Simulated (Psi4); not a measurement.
**CSeO (carbonyl selenide) at HF/STO-3G**

What is the vertical singlet–triplet gap of CSeO (carbonyl selenide) at HF/STO-3G? 

Program for the calculation: Psi4 1.11.

### Step 1. The structure to begin with

CSeO has 3 atoms, charge 0, and is taken as a singlet. As SMILES, `O=C=[Se]`. Geometry: relaxed at PBE0-D4/def2-TZVP.

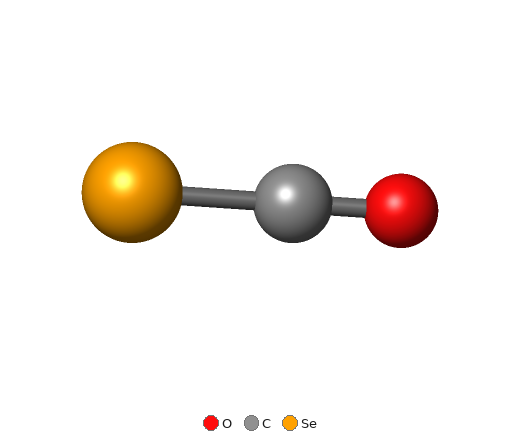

The structure, seen from a chosen angle (oxygen red, carbon grey, selenium orange).

### Step 2. Energy and gradient at HF/STO-3G

job.py reads:

```python
import psi4

psi4.set_memory(2200000000)
psi4.set_num_threads(1)
psi4.core.set_output_file('psi4.out', False)

m = psi4.geometry("""
0 1
O     -0.819960     0.994920    -0.346520
C     -0.114120     0.138480    -0.048230
Se     0.934090    -1.133390     0.394750
symmetry c1
""")

psi4.set_options({
    'basis': 'STO-3G',
    'reference': 'rhf',
    'puream': True,
    'e_convergence': 1e-09,
    'd_convergence': 1e-08,
    'scf_type': 'pk',
})

energy_value, wavefunction = psi4.gradient("scf", molecule=m, return_wfn=True)
psi4.oeprop(wavefunction, "MAYER_INDICES", "WIBERG_LOWDIN_INDICES", "MULLIKEN_CHARGES", title="SCF")
print('gradient / Eh bohr^-1')
print(energy_value.np.round(6))
print(f'energy = {wavefunction.energy():.10f} Eh')
for k, v in sorted(psi4.core.scalar_variables().items()):
    print(f'{k:45s} {v:18.10f}')
```

Run with:

```console
$ python job.py
```

psi4.out:

```text
[...]
  Running in c1 symmetry.
[...]
  Nuclear repulsion =  135.757233553286994
[...]
  Multiplicity = 1
[...]
  Nalpha       = 24
  Nbeta        = 24
[...]
    Number of basis functions: 28
[...]
   @RHF iter   1: -2484.45758276125207   -2.68972e+00   2.34522e-02 DIIS/ADIIS
[...]
   @RHF iter  10: -2484.79242194854078   -5.91172e-12   4.18796e-09 DIIS
[...]
    Orbital Energies [Eh]
    ---------------------
    Doubly Occupied:
       1A   -455.585137     2A    -58.750822     3A    -53.465969
       4A    -53.463797     5A    -53.463797     6A    -20.445419
       7A    -11.210966     8A     -8.215884     9A     -6.059849
      10A     -6.046063    11A     -6.046063    12A     -1.680300
      13A     -1.671909    14A     -1.671909    15A     -1.658503
      16A     -1.658503    17A     -1.466315    18A     -0.921616
      19A     -0.677567    20A     -0.596272    21A     -0.596272
      22A     -0.482341    23A     -0.275845    24A     -0.275845
[...]
  @RHF Final Energy: -2484.79242194854078
   => Energetics <=
    Nuclear Repulsion Energy =            135.7572335532869943
    One-Electron Energy =               -3748.3253801261344051
    Two-Electron Energy =                1127.7757246243068039
    Total Energy =                      -2484.7924219485407775
[...]
 Multipole Moments:
 ------------------------------------------------------------------------------------
     Multipole            Electronic (a.u.)      Nuclear  (a.u.)        Total (a.u.)
 ------------------------------------------------------------------------------------
 L = 1.  Multiply by 2.5417464519 to convert [e a0] to [Debye]
 Dipole X            :         -0.0000173            0.0000204            0.0000032
 Dipole Y            :         -0.0000028            0.0000033            0.0000005
 Dipole Z            :         -6.5016744            6.9137847            0.4121102
 Magnitude           :                                                    0.4121102
[...]
  -Total Gradient:
     Atom            X                  Y                   Z
    ------   -----------------  -----------------  -----------------
       1       -0.000000257190    -0.000000042096    -0.048026102925
       2        0.000000548347     0.000000089749     0.076864798881
       3       -0.000000291156    -0.000000047652    -0.028838696116
[...]
  Mulliken Charges: (a.u.)
   Center  Symbol    Alpha    Beta     Spin     Total
       1     O     4.07906  4.07906  0.00000 -0.15812
       2     C     2.92243  2.92243  0.00000  0.15515
       3    SE    16.99851 16.99851  0.00000  0.00297
   Total alpha = 24.00000, Total beta = 24.00000, Total charge = -0.00000
  Mayer Bond Indices:
[...]
```

Standard output:

```text
gradient / Eh bohr^-1
[[-0.0000e+00 -0.0000e+00 -4.8026e-02]
 [ 1.0000e-06  0.0000e+00  7.6865e-02]
 [-0.0000e+00 -0.0000e+00 -2.8839e-02]]
energy = -2484.7924219485 Eh
CURRENT ENERGY                                  -2484.7924219485
CURRENT REFERENCE ENERGY                        -2484.7924219485
DD SOLVATION ENERGY                                 0.0000000000
HF KINETIC ENERGY                                2482.9513212505
HF POTENTIAL ENERGY                             -4967.7437431991
HF TOTAL ENERGY                                 -2484.7924219485
HF VIRIAL RATIO                                     2.0007414969
NUCLEAR REPULSION ENERGY                          135.7572335533
ONE-ELECTRON ENERGY                             -3748.3253801261
PCM POLARIZATION ENERGY                             0.0000000000
PE ENERGY                                           0.0000000000
SCF ITERATION ENERGY                            -2484.7924219485
SCF ITERATIONS                                     10.0000000000
SCF TOTAL ENERGY                                -2484.7924219485
TWO-ELECTRON ENERGY                              1127.7757246243
```

Wall time 3.3 s (1 thread of AMD EPYC 7R43 (Zen 3), shared host); peak memory 0.19 GiB.

### Step 3. The triplet at the same level

job.json reads:

```json
{
 "schema_name": "qcschema_input",
 "schema_version": 1,
 "molecule": {
  "schema_name": "qcschema_molecule",
  "schema_version": 2,
  "symbols": ["O", "C", "Se"],
  "geometry": [-1.54949983, 1.88012632, -0.6548279, -0.21565555, 0.26168927, -0.09114149, 1.76517428, -2.14179669, 0.74596939],
  "molecular_charge": 0,
  "molecular_multiplicity": 3,
  "fix_symmetry": "c1",
  "fix_com": true,
  "fix_orientation": true
 },
 "driver": "gradient",
 "model": {
  "method": "hf",
  "basis": "STO-3G"
 },
 "keywords": {
  "reference": "uhf",
  "puream": true,
  "e_convergence": 1e-09,
  "d_convergence": 1e-08,
  "scf_type": "pk",
  "maxiter": 100,
  "scf_properties": ["WIBERG_LOWDIN_INDICES", "MAYER_INDICES", "LOWDIN_CHARGES"]
 }
}
```

Run with:

```console
$ psi4 --qcschema job.json -n 1 --memory 2200MB
```

stdout:

```text
[...]
  Running in c1 symmetry.
[...]
  Nuclear repulsion =  135.757233535080303
[...]
  Multiplicity = 3
[...]
  Nalpha       = 25
  Nbeta        = 23
[...]
    Number of basis functions: 28
[...]
   @UHF iter   1: -2484.44614524565668   -2.67828e+00   1.68679e-02 DIIS/ADIIS
[...]
   @UHF iter  23: -2484.65015064136969   -4.54747e-12   9.94842e-09 DIIS
[...]
   @S^2 Observed:                2.005123560E+00
[...]
    Orbital Energies [Eh]
    ---------------------
    Alpha Occupied:
       1A   -455.675244     2A    -58.838276     3A    -53.555636
       4A    -53.552060     5A    -53.550287     6A    -20.353016
       7A    -11.020888     8A     -8.300272     9A     -6.144795
      10A     -6.137336    11A     -6.125127    12A     -1.761776
      13A     -1.759845    14A     -1.746988    15A     -1.746959
      16A     -1.743473    17A     -1.395538    18A     -0.936654
      19A     -0.642876    20A     -0.630099    21A     -0.518072
      22A     -0.509416    23A     -0.412789    24A     -0.326154
      25A     -0.152325
    Alpha Virtual:
[...]
  @UHF Final Energy: -2484.65015064136969
   => Energetics <=
    Nuclear Repulsion Energy =            135.7572335350803030
    One-Electron Energy =               -3746.9578486323816833
    Two-Electron Energy =                1126.5504644559318876
    Total Energy =                      -2484.6501506413696916
  UHF NO Occupations:
  HONO-2 :   23  A 1.9977061
  HONO-1 :   24  A 1.0000000
[...]
 Multipole Moments:
 ------------------------------------------------------------------------------------
     Multipole            Electronic (a.u.)      Nuclear  (a.u.)        Total (a.u.)
 ------------------------------------------------------------------------------------
 L = 1.  Multiply by 2.5417464519 to convert [e a0] to [Debye]
 Dipole X            :        -45.9700813           46.3259936            0.3559123
 Dipole Y            :         55.7780844          -56.2099413           -0.4318569
 Dipole Z            :        -19.4270747           19.5774871            0.1504124
 Magnitude           :                                                    0.5794807
[...]
  -Total Gradient:
     Atom            X                  Y                   Z
    ------   -----------------  -----------------  -----------------
       1        0.111473804489    -0.135257062268     0.047108573714
       2       -0.068450801019     0.083053354666    -0.028926400351
       3       -0.043023003480     0.052203707640    -0.018182173345
[...]
```

The result, in JSON:

```text
{
 "driver": "gradient",
 "model": {
  "method": "hf",
  "basis": "STO-3G"
 },
 "success": true,
 "return_result": [0.11147380448940303, -0.13525706226843515, 0.047108573713885465, -0.06845080101890932, 0.08305335466580477, -0.028926400350515857, -0.04302300347996252, 0.05220370764043272, -0.018182173344897856],
 "properties": {
  "calcinfo_nbasis": 28,
  "calcinfo_nmo": 28,
  "calcinfo_nalpha": 25,
  "calcinfo_nbeta": 23,
  "calcinfo_natom": 3,
  "nuclear_repulsion_energy": 135.7572335350803,
  "return_energy": -2484.6501506413697,
  "return_gradient": [0.11147380448940303, -0.13525706226843515, 0.047108573713885465, -0.06845080101890932, 0.08305335466580477, -0.028926400350515857, -0.04302300347996252, 0.05220370764043272, -0.018182173344897856],
  "scf_one_electron_energy": -3746.9578486323817,
  "scf_two_electron_energy": 1126.550464455932,
  "scf_dipole_moment": [0.3559123211422417, -0.43185687886134616, 0.15041237056366086],
  "scf_total_energy": -2484.6501506413697,
  "scf_total_gradient": [0.11147380448940303, -0.13525706226843515, 0.047108573713885465, -0.06845080101890932, 0.08305335466580477, -0.028926400350515857, -0.04302300347996252, 0.05220370764043272, -0.018182173344897856],
  "scf_iterations": 23
 }
}
```

It took 3.9 s on 1 thread of AMD EPYC 7R43 (Zen 3), shared host; peak memory 0.19 GiB.

### Step 4. Results

Level: HF/STO-3G.

| quantity | value |
| --- | --- |
| singlet: total energy | -2484.79242 Eh |
| singlet: dipole moment | 1.05 D |
| singlet: HOMO energy | -7.51 eV |
| singlet: LUMO energy | 6.67 eV |
| singlet: HOMO–LUMO gap | 14.17 eV |
| singlet: largest force on an atom | 3.953 eV/Å |
| triplet: total energy | -2484.65015 Eh |
| triplet: dipole moment | 1.47 D |
| triplet: HOMO energy (highest over α and β) | -4.14 eV |
| triplet: LUMO energy (lowest over α and β) | 2.05 eV |
| triplet: ⟨S²⟩ | 2.005 |
| triplet: largest force on an atom | 9.333 eV/Å |
| vertical energy of the triplet above the singlet | 3.871 eV |

At this shape the triplet lies 3.87 eV (374 kJ/mol) above the singlet. The largest force (singlet) is 3.95 eV/Å: the shape isn't a stationary point for this species at this level. In a minimal basis such a difference can be off by several eV, whatever the method.
